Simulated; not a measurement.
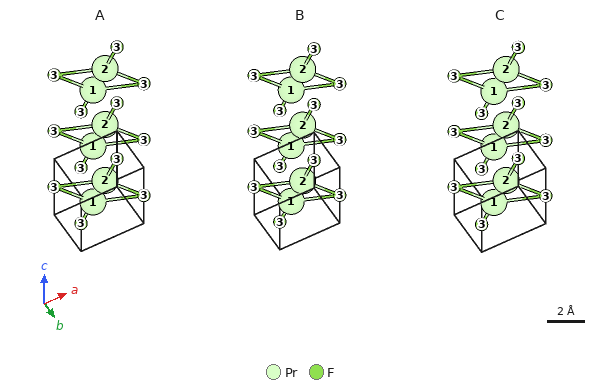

3 geometries from one relaxation of a crystal of Pr$_{2}$F (a generated structure, set up in P6/mmm) (coarse preliminary run), in shuffled order. Style: ball-and-stick. Shown: the cell of the calculation, repeated 1 × 1 × 3 with one cell outlined, from a free direction.

Level of theory: DFT PBE, scalar-relativistic, plane waves, PAW; 4f electrons in the core of a trivalent norm-conserving potential. Settings: plane-wave cutoff 660 eV; k-point mesh 6 × 6 × 6; occupations gaussian; smearing width 0.1 eV; no spin polarisation; cell and atoms relaxed; force threshold 0.04 eV/Å; at most 70 steps.

### Order the frames from highest to lowest energy.

B, A, C. They are steps 0, 1, 4, at +92.2 meV per atom, +9.5 meV per atom relative to the last. The energy falls by 92.2 meV per atom in 3 accepted moves (4 points after the start). All forces vanish by symmetry, so only the cell relaxes. Pressure: 6.77 GPa at the start and 0.03 GPa at the end. At 1 point the geometry stayed and the basis and grid were re-selected for the new cell (energy shift of 0.4 meV per atom at most each time). The atoms keep their places relative to the cell (all moves are under 0.005 Å). The drawn cell changes as follows: a = b 4.857 → 5.203 Å (+7.1 %), c 3.389 → 3.379 Å (−0.3 %); the volume changes by +14.4 %. Among the contacts that change: Pr1–F3 2.804 → 3.004 Å, Pr1–Pr2 2.804 → 3.004 Å, Pr1–Pr1 3.389 → 3.379 Å. The space group stays P6/mmm (No. 191).

Limits of the set-up: without a dispersion correction the spacing of layers or molecules that only dispersion holds together is unreliable.

The PBE cell relaxation behind this (3 atoms in its input) took 27 s of wall time on one thread of Arm Neoverse V1, with a peak memory of 0.37 GiB. The command was `dft run input.yaml --threads 1 --pin off --max-ram 2560MiB --backend cpu --events-out ev --progress --plain --runs-dir out`. The host was shared with other jobs. The program was a development build.
